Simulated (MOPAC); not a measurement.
# C8H8O ((vinyloxy)benzene) at PM6-D3

Aim: the vertical ionisation energy of C8H8O ((vinyloxy)benzene) at PM6-D3, from 2 runs. 

The calculation is run with MOPAC 23.2.5.

4 further runs of the same task are left out: 4 set aside as unsound or not needed.

## 1. The system as given

The species is C8H8O (17 atoms), meant as a singlet with charge 0. As SMILES, `C=COc1ccccc1`. The shape was relaxed beforehand at PM6-D3. This is one conformer, not always the lowest.

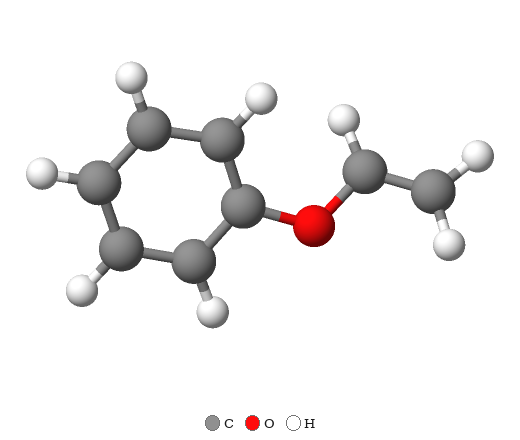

The structure, seen from a chosen angle (carbon grey, oxygen red, hydrogen white).

## 2. The harmonic vibrations at PM6-D3

Input file calc.mop:

```
singlet thermo(200,600,200) force pm6-d3 threads=1 aux(precision=6)
C8H8O frequencies

C 3.075295 1 -1.685379 1 -0.552087 1
C 2.059645 1 -1.107131 1 0.083270 1
O 1.339666 1 -0.163553 1 -0.664563 1
C 0.071087 1 0.204895 1 -0.226931 1
C -0.337489 1 1.457817 1 -0.717350 1
C -1.615198 1 1.907087 1 -0.392576 1
C -2.462172 1 1.126625 1 0.407978 1
C -2.032868 1 -0.116365 1 0.879073 1
C -0.756975 1 -0.597803 1 0.564342 1
H 3.303979 1 -1.493234 1 -1.591902 1
H 3.750783 1 -2.378427 1 -0.076561 1
H 1.749441 1 -1.236145 1 1.111828 1
H 0.340173 1 2.042508 1 -1.335209 1
H -1.957264 1 2.874216 1 -0.761410 1
H -3.455835 1 1.490509 1 0.658409 1
H -2.696401 1 -0.723774 1 1.494699 1
H -0.436223 1 -1.574717 1 0.911047 1
```

The run is started by

```console
$ mopac calc.mop
```

calc.out:

```text
MOPAC v23.2.5
PM6-D3 CALCULATION RESULTS
[...]
           Empirical Formula: C8 H8 O  =    17 atoms
      MOLECULAR POINT GROUP   :   C1
[...]
 DIPOLE           X         Y         Z       TOTAL
 POINT-CHG.     1.182    -1.184     0.263     1.693
 HYBRID        -0.233     0.112    -0.039     0.261
 SUM            0.949    -1.073     0.223     1.449
          GRADIENT NORM =   0.01043
[...]
          ZERO POINT ENERGY      80.653 KCAL/MOL
[...]
 FREQUENCY            52.11         C  1 -- C  2         +20.8% (594.0%)      0.0%
[...]
 FREQUENCY            69.21         C  1 -- C  2         +18.2% (623.1%)      0.0%
[...]
 FREQUENCY          2759.20         C  5 -- H 13         +54.0% ( 74.2%)    100.0%
[...]
 FREQUENCY          2761.23         C  9 -- H 17         +61.1% ( 79.0%)    100.0%
[...]
 FREQUENCY          2769.84         C  7 -- H 15         +30.3% ( 55.6%)    100.0%
[...]
 FREQUENCY          2805.71         C  1 -- H 11         +50.0% ( 72.1%)     93.0%
[...]
   TEMP. (K)   PARTITION FUNCTION   H.O.F.    ENTHALPY  HEAT CAPACITY ENTROPY
                                   KCAL/MOL   CAL/MOLE    CAL/K/MOL  CAL/K/MOL
 298.00  VIB.     0.1252D+03                  3362.3206    24.6640    20.8807
         ROT.     0.4346D+06                   888.2803     2.9808    28.7788
         INT.     0.5440D+08                  4250.6009    27.6448    49.6595
         TRA.     0.1273D+28                  1480.4672     4.9680    40.2630
         TOT.                        1.780    5731.0681    32.6128    89.9225
 200.00  VIB.     0.2048D+02                  1424.6899    15.0254    13.1240
         ROT.     0.2389D+06                   596.1613     2.9808    27.5902
[...]
           FORCE CONSTANT IN CARTESIAN COORDINATES (Millidynes/A)
    ATOM   CHEMICAL       X               Y               Z
   NUMBER   SYMBOL  FORCE CONSTANT  FORCE CONSTANT  FORCE CONSTANT
      1       C       20.394578        6.602511        1.892204
      2       C       20.857933        7.124539        1.923678
      3       O        6.811429        5.718929        0.988399
      4       C        9.176387        8.722941        5.072452
      5       C        9.711043        7.609443        4.707542
      6       C        9.524283        7.620752        4.898519
      7       C        8.858623        8.068321        4.890438
      8       C        9.341738        7.897296        4.818675
      9       C        9.399205        7.673458        4.934262
     10       H        1.877606        3.039427        0.359242
[...]
 * JOB ENDED NORMALLY *
[...]
```

It took 0.3 s on 1 thread of Intel Xeon 6975P-C (Granite Rapids), shared host.

## 3. The doublet cation: a single-point energy at PM6-D3

Input file c8h8o.mop:

```
PM6-D3 CHARGE=1 1SCF UHF DISP THREADS=1 AUX(PRECISION=6)
job C8H8O

C 3.075295 1 -1.685379 1 -0.552087 1
C 2.059645 1 -1.107131 1 0.083270 1
O 1.339666 1 -0.163553 1 -0.664563 1
C 0.071087 1 0.204895 1 -0.226931 1
C -0.337489 1 1.457817 1 -0.717350 1
C -1.615198 1 1.907087 1 -0.392576 1
C -2.462172 1 1.126625 1 0.407978 1
C -2.032868 1 -0.116365 1 0.879073 1
C -0.756975 1 -0.597803 1 0.564342 1
H 3.303979 1 -1.493234 1 -1.591902 1
H 3.750783 1 -2.378427 1 -0.076561 1
H 1.749441 1 -1.236145 1 1.111828 1
H 0.340173 1 2.042508 1 -1.335209 1
H -1.957264 1 2.874216 1 -0.761410 1
H -3.455835 1 1.490509 1 0.658409 1
H -2.696401 1 -0.723774 1 1.494699 1
H -0.436223 1 -1.574717 1 0.911047 1
```

The run is started by

```console
$ mopac c8h8o.mop
```

c8h8o.out (excerpt; [...] marks lines left out):

```text
MOPAC v23.2.5
PM6-D3 CALCULATION RESULTS
[...]
           Empirical Formula: C8 H8 O  =    17 atoms
      MOLECULAR POINT GROUP   :   C1
[...]
     SCF FIELD WAS ACHIEVED
[...]
                              SUM =        197.26566 KCAL/MOL = FINAL HEAT OF FORMATION
          TOTAL ENERGY            =      -1369.96038 EV
          ELECTRONIC ENERGY       =      -6312.03533 EV
          CORE-CORE REPULSION     =       4942.07495 EV
          COSMO AREA              =        165.00 SQUARE ANGSTROMS
          COSMO VOLUME            =        156.91 CUBIC ANGSTROMS
          IONIZATION POTENTIAL    =         14.541913 EV
          ALPHA SOMO LUMO (EV)    =        -14.730 -5.241
          BETA  SOMO LUMO (EV)    =        -14.542 -7.900
          NO. OF ALPHA ELECTRONS  =         23
          NO. OF BETA  ELECTRONS  =         22
          MOLECULAR WEIGHT        =        120.1506         POINT GROUP:  C1
[...]
                             CARTESIAN COORDINATES
   1    C        3.075295000    -1.685379000    -0.552087000
[...]
              NET ATOMIC CHARGES AND DIPOLE CONTRIBUTIONS
  ATOM NO.   TYPE          CHARGE      No. of ELECS.   s-Pop       p-Pop
    1          C          -0.196072        4.1961     1.13764     3.05844
    2          C          -0.011495        4.0115     1.12774     2.88376
    3          O          -0.068496        6.0685     1.85131     4.21719
    4          C           0.245187        3.7548     1.11110     2.64372
    5          C          -0.141019        4.1410     1.12165     3.01937
    6          C          -0.098819        4.0988     1.11563     2.98319
    7          C          -0.031367        4.0314     1.12673     2.90464
    8          C          -0.077007        4.0770     1.11566     2.96134
    9          C          -0.197383        4.1974     1.12031     3.07707
   10          H           0.196227        0.8038     0.80377
   11          H           0.206162        0.7938     0.79384
   12          H           0.185995        0.8140     0.81400
[...]
 DIPOLE           X         Y         Z       TOTAL
 POINT-CHG.     0.330    -0.853     0.832     1.236
 HYBRID         0.270    -0.047    -0.243     0.367
 SUM            0.601    -0.899     0.589     1.232
[...]
                    (S**2)  =    0.968599
[...]
 * JOB ENDED NORMALLY *
[...]
```

It took 0.04 s on 1 thread of Intel Xeon 6975P-C (Granite Rapids), shared host.

## 4. Outcome

Level: PM6-D3.

```
                                          quantity           value
                  run 2, PM6-D3: heat of formation    1.8 kcal/mol
         run 2, PM6-D3: lowest harmonic wavenumber         52 cm⁻¹
        run 2, PM6-D3: highest harmonic wavenumber       2806 cm⁻¹
                  run 2, PM6-D3: zero-point energy    337.5 kJ/mol
                      doublet cation: total energy    -50.34512 Eh
        doublet cation: HOMO energy (over α and β)       -14.54 eV
        doublet cation: LUMO energy (over α and β)        -7.90 eV
                 doublet cation: dispersion energy   -13.74 kJ/mol
                 doublet cation: heat of formation  197.3 kcal/mol
                              doublet cation: ⟨S²⟩           0.969
vertical ionisation energy (to the doublet cation)        8.477 eV
```

**Reading.** Removing an electron at fixed nuclei costs 8.48 eV (818 kJ/mol). All 45 modes (run 2, PM6-D3) are real, so the shape is a minimum at this level. ⟨S²⟩ (doublet cation) is 0.97 where a pure doublet has 0.75: the reference is spin-contaminated.
